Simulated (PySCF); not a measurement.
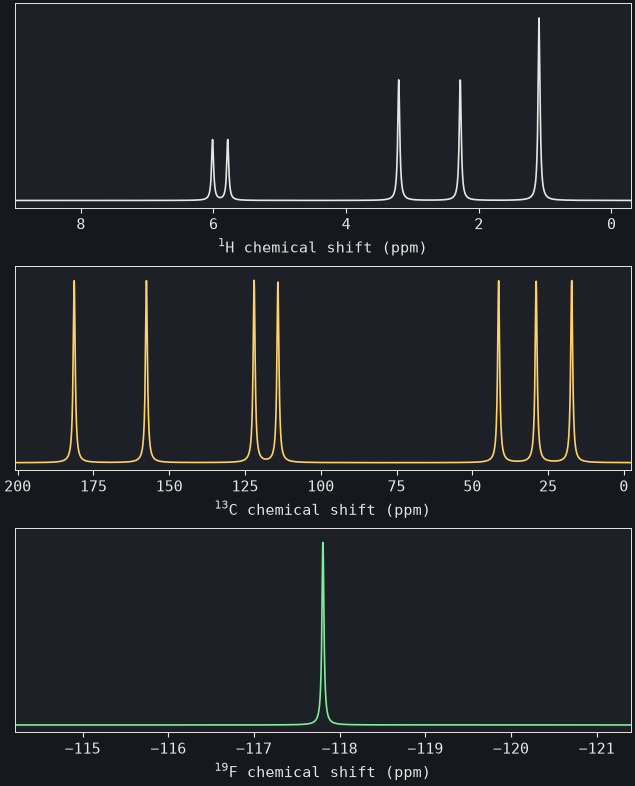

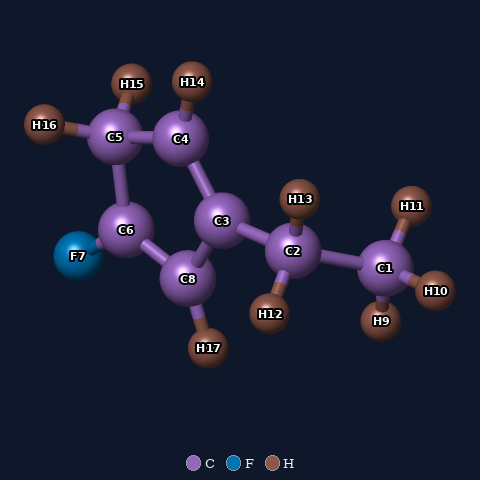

Spectrum and numbered structure of C₇H₉F, SMILES CCC1=CCC(F)=C1. GIAO shifts, PBE0/pcSseg-1 (IEF-PCM dimethylsulfoxide), PySCF, at a PBE0-D3(BJ)/def2-SVP geometry (no frequency check), against TMS for ¹H, TMS for ¹³C and CFCl₃ for ¹⁹F computed at the same level (¹⁹F: this reference is a hard case for the method, so all values can be off together by tens of ppm, and differences between signals are safer). fully decoupled, line heights follow the number of nuclei, widths are arbitrary (no quadrupolar broadening); values of one conformer, averaged over methyl-type rotors and exact or near symmetry; other conformers aren't averaged in.

Which ¹H nuclei are the least shielded, and which the most?

Answer. Least shielded: H17 at 6.01 ppm. Most shielded: H9, H10 and H11 at 1.09 ppm.

Assign the ¹³C signals to the numbered atoms.

Answer.
```tsv
δ (ppm)	nuclei	atoms
181.3	1	C6
157.5	1	C3
122.0	1	C4
114.1	1	C8
41.3	1	C5
28.9	1	C2
17.2	1	C1
```

Where does the ¹⁹F line lie?

Answer. At −117.8 ppm (F7).

The PBE0/pcSseg-1 NMR shielding run behind this (17 atoms in its input) took 23 s on one thread of Arm Neoverse V2, with a peak memory of 1 GiB. The host was shared, so the time is rough.
